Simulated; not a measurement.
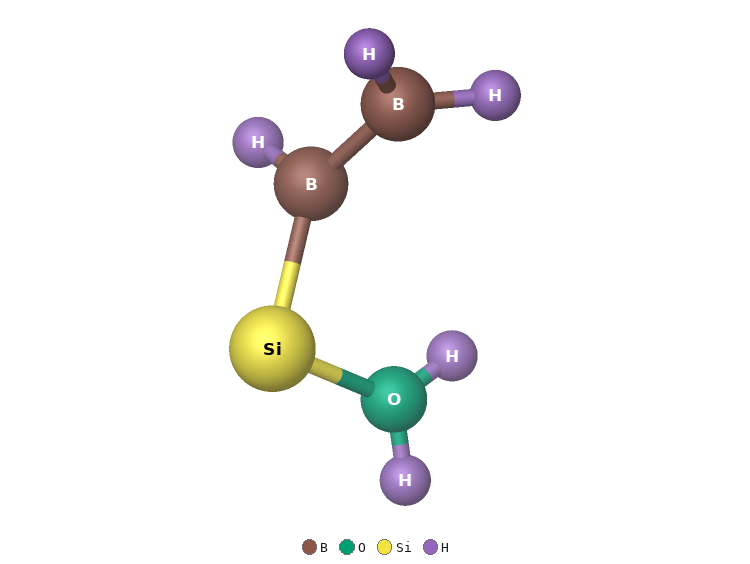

Figure made from data computed with an electronic-structure code.

A ball-and-stick model of a molecule.

The species has charge +1 and is a spin singlet.

Identify the structure.

It has 9 atoms: 2 boron, 5 hydrogen, 1 oxygen and 1 silicon (B2H5OSi(+)). The point group is C1. Coordination: 2 B trigonal planar; 1 O trigonal planar; 1 Si bent.

Timing: the PBE0-D4/def2-TZVP run behind this (9 atoms in its input) took 52 s of wall time on 2 threads of Intel Xeon Platinum 8259CL. The host was shared with other jobs. The program was a development build.
